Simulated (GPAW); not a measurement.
Run report: CH₂NOSi, calculation of the molecule and its ions (part 1 of 4)

- system: CH₂NOSi, multiplicity 2, SMILES O=C=N[SiH2]
- method: PBEsol/dzp, UKS, scalar-relativistic datasets (GPAW 26.7.0)

The geometry comes from this level: UFF from SMILES.

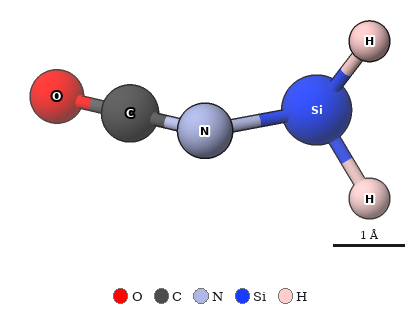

**Figure 1.** The structure (ball-and-stick view, seen at a tilt). Bond lengths as drawn: C–N 1.27 Å, C–O 1.24 Å, H–Si 1.47 Å and N–Si 1.79 Å.

**Input (run.py)**
```python
from ase import Atoms
from ase.io import write
from gpaw import GPAW, setup_paths
from gpaw.atom.configurations import parameters
from gpaw.atom.generator import Generator
from rdkit import Chem
from rdkit.Chem import AllChem

# Geometry
rd = Chem.AddHs(Chem.MolFromSmiles('O=C=N[SiH2]'))
AllChem.EmbedMolecule(rd, randomSeed=871)
AllChem.UFFOptimizeMolecule(rd)
atoms = Atoms([a.GetSymbol() for a in rd.GetAtoms()], positions=rd.GetConformer().GetPositions())
write('start.xyz', atoms)
atoms.center(vacuum=6.0)

# No datasets are shipped for this functional: make them
for symbol in ['C', 'H', 'N', 'O', 'Si']:
    Generator(symbol, xcname='PBEsol', scalarrel=True, nofiles=True, txt=None).run(**parameters[symbol])
setup_paths.insert(0, '.')

energies = {}
for name, charge, unpaired in [('neutral', 0, 1), ('oxidised', 1, 0), ('reduced', -1, 2)]:
    atoms.set_initial_magnetic_moments([unpaired / len(atoms)] * len(atoms))
    gpaw_calc = GPAW(mode='lcao',
                     basis='dzp',
                     h=0.18,
                     xc='PBEsol',
                     charge=charge,
                     occupations={'name': 'fermi-dirac', 'width': 0.0, 'fixmagmom': unpaired > 0},
                     maxiter=100,
                     poissonsolver={'name': 'fast'},
                     symmetry='off',
                     txt='-')
    atoms.calc = gpaw_calc
    energies[name] = atoms.get_potential_energy()
    print(f'{name:10} {energies[name]:12.5f} eV')

ip = energies['oxidised'] - energies['neutral']
print(f'Vertical IP: {ip:.3f} eV')
ea = energies['neutral'] - energies['reduced']
print(f'Vertical EA: {ea:.3f} eV')
```

Run as:
```bash
python run.py > run.log
```

**What the program printed**
```
[00:00:00] UFFTYPER: Unrecognized charge state for atom: 3
[00:00:00] UFFTYPER: Unrecognized charge state for atom: 3
  __  _  _
 | _ |_)|_||  |
 |__||  | ||/\| - 26.7.0

units:  Angstrom and eV
cores:  1
OpenMP: False

Versions:
  Python: 3.12.14
  ASE:    3.29.0
  Numpy:  2.5.5
  Scipy:  1.18.1
  Libxc:  7.0.0

        _gpaw.cpython-312-x86_64-linux-gnu.so

Input parameters:
  mode=LCAO(),
  basis={'default': 'dzp'},
  charge=0.0,
  h=0.18,
  maxiter=100,
  occupations=Occupations(name='fermi-dirac', width=0.0, fixmagmom=True),
  poissonsolver=PoissonSolver(name='fast'),
  symmetry=Symmetry(point_group=False, time_reversal=False),
  xc=XC(name='PBEsol')
          .----------------------------------------.
         /|                                        |
        / |                                        |
       /  |                                        |
      /   |                                        |
     /    |                                        |
    /     |                                        |
   /      |                                        |
  /       |                                        |
 *        |                                        |
 |        |                                        |
 |        |                                        |
 |        |            Si       O                  |
 |        |         HH    N  C                     |
 |        |                                        |
 |        |                                        |
 |        .----------------------------------------.
 |       /                                        /
 |      /                                        /
 |     /                                        /
 |    /                                        /
 |   /                                        /
 |  /                                        /
 | /                                        /
 |/                                        /
 *----------------------------------------*

Atoms  # Å, Bohr magnetons
|   | symbol |         x |        y |        z |    initial magnetic moments |
|---|--------|-----------|----------|----------|-----------------------------|
| 0 |      O | 10.556220 | 7.109506 | 7.343529 | ( 0.0000,  0.0000,  0.1667) |
| 1 |      C |  9.496531 | 6.920330 | 6.732948 | ( 0.0000,  0.0000,  0.1667) |
| 2 |      N |  8.409583 | 6.726118 | 6.106285 | ( 0.0000,  0.0000,  0.1667) |
| 3 |     Si |  6.852174 | 7.190592 | 6.851336 | ( 0.0000,  0.0000,  0.1667) |
| 4 |      H |  6.178886 | 8.182530 | 6.000000 | ( 0.0000,  0.0000,  0.1667) |
| 5 |      H |  6.000000 | 6.000000 | 6.986686 | ( 0.0000,  0.0000,  0.1667) |

Unit cell  # Å
| periodic |         x |         y |         z |   lengths |    angles |
|----------|-----------|-----------|-----------|-----------|-----------|
|       no | 16.556220 |  0.000000 |  0.000000 | 16.556220 | 90.000000 |
|       no |  0.000000 | 14.182530 |  0.000000 | 14.182530 | 90.000000 |
|       no |  0.000000 |  0.000000 | 13.343529 | 13.343529 | 90.000000 |

Number of symmetries: 1
Symmetry operations  # r_c * U_cc + t_c -> r_c
|   | kind |            matrix            |
|---|------|------------------------------|
| 0 |  E   |  1, 0, 0,  0, 1, 0,  0, 0, 1 |

BZ-sampling:
  Number of BZ points: 1
  Number of IBZ points: 1

  Monkhorst-Pack size: [1, 1, 1]
  Monkhorst-Pack shift: [0, 0, 0]

K-points  # in reciprocal-cell coordinates
|   |                                coordinates |     weight |
|---|--------------------------------------------|------------|
| 0 | (  0.00000000,   0.00000000,   0.00000000) | 1.00000000 |

basis functions: 62
Spin-components: 2 (collinear spins)
Bands:           18
Projectors:      26
Spin-degeneracy: 1
Datatype:        <class 'float'>

  Storage: CPU
  Wave functions: 17_856 bytes (17_856 per core)

Parallelization:
  kpt:    1
  domain: 1
  band:   1

Density:
  Valence electrons: 21.0
  Components: 2
  Grid points: [92 80 76]
  Charge: 0.0  # |e|

Potential:
  Grid points: [92 80 76]

species:
  O:
    name:    Oxygen
    Z:       8.0
    valence: 6
    core:    2
    charge:  0.0  # [|e|]
    file:    O.PBEsol
    compensation charges:
      type: gauss
      rc: 0.21  # [Å]
      lmax: 2
    cutoffs:
      filter: 1.17  # [Å]
      core: 0.83  # [Å]
    projectors
    | kind |    occ | energy [eV] | rcut [Å] |
    |------|--------|-------------|----------|
    |   2s |  2.000 |     -23.808 |    0.688 |
    |   2p |  4.000 |      -8.972 |    0.598 |
    |    s |        |       3.404 |    0.688 |
    |    p |        |      18.239 |    0.598 |
    |    d |        |       0.000 |    0.619 |

    LCAO basis set for O:
      Name: dzp
      File: O.dzp.basis.gz
      Number of radial functions: 5
      Number of spherical harmonics: 13
        l=0, rc=4.3438 Bohr: 2s-sz confined orbital
        l=1, rc=5.3906 Bohr: 2p-sz confined orbital
        l=0, rc=2.2969 Bohr: 2s-dz split-valence wave
        l=1, rc=2.8906 Bohr: 2p-dz split-valence wave
        l=2, rc=5.3906 Bohr: d-type Gaussian polarization
      Number of RI-basis functions 0

  C:
    name:    Carbon
    Z:       6.0
    valence: 4
    core:    2
    charge:  0.0  # [|e|]
    file:    C.PBEsol
    compensation charges:
      type: gauss
      rc: 0.20  # [Å]
      lmax: 2
    cutoffs:
      filter: 1.14  # [Å]
      core: 1.14  # [Å]
    projectors
    | kind |    occ | energy [eV] | rcut [Å] |
    |------|--------|-------------|----------|
    |   2s |  2.000 |     -13.648 |    0.635 |
    |   2p |  2.000 |      -5.232 |    0.635 |
    |    s |        |      13.563 |    0.635 |
    |    p |        |      21.979 |    0.635 |
    |    d |        |       0.000 |    0.635 |

    LCAO basis set for C:
      Name: dzp
      File: C.dzp.basis.gz
      Number of radial functions: 5
      Number of spherical harmonics: 13
        l=0, rc=5.5469 Bohr: 2s-sz confined orbital
        l=1, rc=6.6719 Bohr: 2p-sz confined orbital
        l=0, rc=3.0312 Bohr: 2s-dz split-valence wave
        l=1, rc=3.7500 Bohr: 2p-dz split-valence wave
        l=2, rc=6.6719 Bohr: d-type Gaussian polarization
      Number of RI-basis functions 0

  N:
    name:    Nitrogen
    Z:       7.0
    valence: 5
    core:    2
    charge:  0.0  # [|e|]
    file:    N.PBEsol
    compensation charges:
      type: gauss
      rc: 0.18  # [Å]
      lmax: 2
    cutoffs:
      filter: 1.11  # [Å]
      core: 0.96  # [Å]
    projectors
    | kind |    occ | energy [eV] | rcut [Å] |
    |------|--------|-------------|----------|
    |   2s |  2.000 |     -18.455 |    0.603 |
    |   2p |  3.000 |      -7.035 |    0.529 |
    |    s |        |       8.756 |    0.603 |
    |    p |        |      20.177 |    0.529 |
    |    d |        |       0.000 |    0.577 |

    LCAO basis set for N:
      Name: dzp
      File: N.dzp.basis.gz
      Number of radial functions: 5
      Number of spherical harmonics: 13
        l=0, rc=4.8594 Bohr: 2s-sz confined orbital
        l=1, rc=6.0625 Bohr: 2p-sz confined orbital
        l=0, rc=2.6094 Bohr: 2s-dz split-valence wave
        l=1, rc=3.2656 Bohr: 2p-dz split-valence wave
        l=2, rc=6.0625 Bohr: d-type Gaussian polarization
      Number of RI-basis functions 0

  Si:
    name:    Silicon
    Z:       14.0
    valence: 4
    core:    10
    charge:  0.0  # [|e|]
    file:    Si.PBEsol
    compensation charges:
      type: gauss
      rc: 0.33  # [Å]
      lmax: 2
    cutoffs:
      filter: 1.86  # [Å]
      core: 2.06  # [Å]
    projectors
    | kind |    occ | energy [eV] | rcut [Å] |
    |------|--------|-------------|----------|
    |   3s |  2.000 |     -10.768 |    1.058 |
    |   3p |  2.000 |      -4.057 |    1.058 |
    |    s |        |      16.444 |    1.058 |
    |    p |        |      23.155 |    1.058 |
    |    d |        |       0.000 |    1.058 |

    LCAO basis set for Si:
      Name: dzp
      File: Si.dzp.basis.gz
      Number of radial functions: 5
      Number of spherical harmonics: 13
        l=0, rc=6.8594 Bohr: 3s-sz confined orbital
        l=1, rc=9.0625 Bohr: 3p-sz confined orbital
        l=0, rc=3.8906 Bohr: 3s-dz split-valence wave
        l=1, rc=5.2344 Bohr: 3p-dz split-valence wave
        l=2, rc=9.0625 Bohr: d-type Gaussian polarization
      Number of RI-basis functions 0

  H:
    name:    Hydrogen
    Z:       1.0
    valence: 1
    core:    0
    charge:  0.0  # [|e|]
    file:    H.PBEsol
    compensation charges:
      type: gauss
      rc: 0.15  # [Å]
      lmax: 2
    cutoffs:
      filter: 0.85  # [Å]
      core: 0.53  # [Å]
    projectors
    | kind |    occ | energy [eV] | rcut [Å] |
    |------|--------|-------------|----------|
    |   1s |  1.000 |      -6.334 |    0.476 |
    |    s |        |      20.878 |    0.476 |
    |    p |        |       0.000 |    0.476 |

    LCAO basis set for H:
      Name: dzp
      File: H.dzp.basis.gz
      Number of radial functions: 3
      Number of spherical harmonics: 5
        l=0, rc=6.4219 Bohr: 1s-sz confined orbital
        l=0, rc=3.6094 Bohr: 1s-dz split-valence wave
        l=1, rc=6.4219 Bohr: p-type Gaussian polarization
      Number of RI-basis functions 0

Reference energy: -12429.084527  # eV

eigensolver:
  <gpaw.new.lcao.eigensolver.LCAOEigensolver object at 0x70d28c024890>
density mixing:
  MSR1-Mixer
  Pratt-step length: 0.05
  Maximum mixing coefficient: 0.75
  Old densities: 10
  SVD Regularization: 0.005
  Good broyden scale: 1.0
  Trust region scale: 1.0
  Backstep threshold: 4.0
  History deletion threshold: 6.0
  Fourier metric: weight=20.0, sigma=0.015

occupation numbers:
  Fixed magnetic moment: 1.000
  # Zero width

FastPoissonSolver using
    Stencil: 6*3+1=19 point O(h^6) finite-difference Laplacian
    FFT axes: []
    FST axes: [np.int64(2), np.int64(1), np.int64(0)]

xc functional:
  name: PBEsol with 2 nearest neighbor stencil
interpolation: tri-quintic # 5. degree polynomial

          .----------------------------------------.
         /|                                        |
        / |                                        |
       /  |                                        |
      /   |                                        |
     /    |                                        |
    /     |                                        |
   /      |                                        |
  /       |                                        |
 *        |                                        |
 |        |                                        |
 |        |                                        |
 |        |            Si       O                  |
 |        |         HH    N  C                     |
 |        |                                        |
 |        |                                        |
 |        .----------------------------------------.
 |       /                                        /
 |      /                                        /
 |     /                                        /
 |    /                                        /
 |   /                                        /
 |  /                                        /
 | /                                        /
 |/                                        /
 *----------------------------------------*

Atoms  # Å, Bohr magnetons
|   | symbol |         x |        y |        z |    initial magnetic moments |
|---|--------|-----------|----------|----------|-----------------------------|
| 0 |      O | 10.556220 | 7.109506 | 7.343529 | ( 0.0000,  0.0000,  0.1667) |
| 1 |      C |  9.496531 | 6.920330 | 6.732948 | ( 0.0000,  0.0000,  0.1667) |
| 2 |      N |  8.409583 | 6.726118 | 6.106285 | ( 0.0000,  0.0000,  0.1667) |
| 3 |     Si |  6.852174 | 7.190592 | 6.851336 | ( 0.0000,  0.0000,  0.1667) |
| 4 |      H |  6.178886 | 8.182530 | 6.000000 | ( 0.0000,  0.0000,  0.1667) |
| 5 |      H |  6.000000 | 6.000000 | 6.986686 | ( 0.0000,  0.0000,  0.1667) |

Unit cell  # Å
| periodic |         x |         y |         z |   lengths |    angles |
|----------|-----------|-----------|-----------|-----------|-----------|
|       no | 16.556220 |  0.000000 |  0.000000 | 16.556220 | 90.000000 |
|       no |  0.000000 | 14.182530 |  0.000000 | 14.182530 | 90.000000 |
|       no |  0.000000 |  0.000000 | 13.343529 | 13.343529 | 90.000000 |

Number of symmetries: 1
Symmetry operations  # r_c * U_cc + t_c -> r_c
|   | kind |            matrix            |
|---|------|------------------------------|
| 0 |  E   |  1, 0, 0,  0, 1, 0,  0, 0, 1 |

BZ-sampling:
  Number of BZ points: 1
  Number of IBZ points: 1

  Monkhorst-Pack size: [1, 1, 1]
  Monkhorst-Pack shift: [0, 0, 0]

K-points  # in reciprocal-cell coordinates
|   |                                coordinates |     weight |
|---|--------------------------------------------|------------|
| 0 | (  0.00000000,   0.00000000,   0.00000000) | 1.00000000 |

basis functions: 62
Spin-components: 2 (collinear spins)
Bands:           18
Projectors:      26
Spin-degeneracy: 1
Datatype:        <class 'float'>

  Storage: CPU
  Wave functions: 17_856 bytes (17_856 per core)

Parallelization:
  kpt:    1
  domain: 1
  band:   1

Density:
  Valence electrons: 21.0
  Components: 2
  Grid points: [92 80 76]
  Charge: 0.0  # |e|

Potential:
  Grid points: [92 80 76]

species:
  O:
    name:    Oxygen
    Z:       8.0
    valence: 6
    core:    2
    charge:  0.0  # [|e|]
    file:    O.PBEsol
    compensation charges:
      type: gauss
      rc: 0.21  # [Å]
      lmax: 2
    cutoffs:
      filter: 1.17  # [Å]
      core: 0.83  # [Å]
    projectors
    | kind |    occ | energy [eV] | rcut [Å] |
    |------|--------|-------------|----------|
    |   2s |  2.000 |     -23.808 |    0.688 |
    |   2p |  4.000 |      -8.972 |    0.598 |
    |    s |        |       3.404 |    0.688 |
    |    p |        |      18.239 |    0.598 |
    |    d |        |       0.000 |    0.619 |

    LCAO basis set for O:
      Name: dzp
      File: O.dzp.basis.gz
      Number of radial functions: 5
      Number of spherical harmonics: 13
        l=0, rc=4.3438 Bohr: 2s-sz confined orbital
        l=1, rc=5.3906 Bohr: 2p-sz confined orbital
        l=0, rc=2.2969 Bohr: 2s-dz split-valence wave
        l=1, rc=2.8906 Bohr: 2p-dz split-valence wave
        l=2, rc=5.3906 Bohr: d-type Gaussian polarization
      Number of RI-basis functions 0

  C:
    name:    Carbon
    Z:       6.0
    valence: 4
    core:    2
    charge:  0.0  # [|e|]
    file:    C.PBEsol
    compensation charges:
      type: gauss
      rc: 0.20  # [Å]
      lmax: 2
    cutoffs:
      filter: 1.14  # [Å]
      core: 1.14  # [Å]
    projectors
    | kind |    occ | energy [eV] | rcut [Å] |
    |------|--------|-------------|----------|
    |   2s |  2.000 |     -13.648 |    0.635 |
    |   2p |  2.000 |      -5.232 |    0.635 |
    |    s |        |      13.563 |    0.635 |
    |    p |        |      21.979 |    0.635 |
    |    d |        |       0.000 |    0.635 |

    LCAO basis set for C:
      Name: dzp
      File: C.dzp.basis.gz
      Number of radial functions: 5
      Number of spherical harmonics: 13
        l=0, rc=5.5469 Bohr: 2s-sz confined orbital
        l=1, rc=6.6719 Bohr: 2p-sz confined orbital
        l=0, rc=3.0312 Bohr: 2s-dz split-valence wave
        l=1, rc=3.7500 Bohr: 2p-dz split-valence wave
        l=2, rc=6.6719 Bohr: d-type Gaussian polarization
      Number of RI-basis functions 0

  N:
    name:    Nitrogen
    Z:       7.0
    valence: 5
    core:    2
    charge:  0.0  # [|e|]
    file:    N.PBEsol
    compensation charges:
      type: gauss
      rc: 0.18  # [Å]
      lmax: 2
    cutoffs:
      filter: 1.11  # [Å]
      core: 0.96  # [Å]
    projectors
    | kind |    occ | energy [eV] | rcut [Å] |
    |------|--------|-------------|----------|
    |   2s |  2.000 |     -18.455 |    0.603 |
    |   2p |  3.000 |      -7.035 |    0.529 |
    |    s |        |       8.756 |    0.603 |
    |    p |        |      20.177 |    0.529 |
    |    d |        |       0.000 |    0.577 |

    LCAO basis set for N:
      Name: dzp
      File: N.dzp.basis.gz
      Number of radial functions: 5
      Number of spherical harmonics: 13
        l=0, rc=4.8594 Bohr: 2s-sz confined orbital
        l=1, rc=6.0625 Bohr: 2p-sz confined orbital
        l=0, rc=2.6094 Bohr: 2s-dz split-valence wave
        l=1, rc=3.2656 Bohr: 2p-dz split-valence wave
        l=2, rc=6.0625 Bohr: d-type Gaussian polarization
      Number of RI-basis functions 0

  Si:
    name:    Silicon
    Z:       14.0
    valence: 4
    core:    10
    charge:  0.0  # [|e|]
    file:    Si.PBEsol
    compensation charges:
      type: gauss
      rc: 0.33  # [Å]
      lmax: 2
    cutoffs:
      filter: 1.86  # [Å]
      core: 2.06  # [Å]
    projectors
    | kind |    occ | energy [eV] | rcut [Å] |
    |------|--------|-------------|----------|
    |   3s |  2.000 |     -10.768 |    1.058 |
    |   3p |  2.000 |      -4.057 |    1.058 |
    |    s |        |      16.444 |    1.058 |
    |    p |        |      23.155 |    1.058 |
    |    d |        |       0.000 |    1.058 |
```

Cost: the GPAW run behind this (6 atoms in its input) took 6.3 min of wall time on one thread of AMD EPYC 7B13 (Zen 3). The host was shared, so the time is rough.
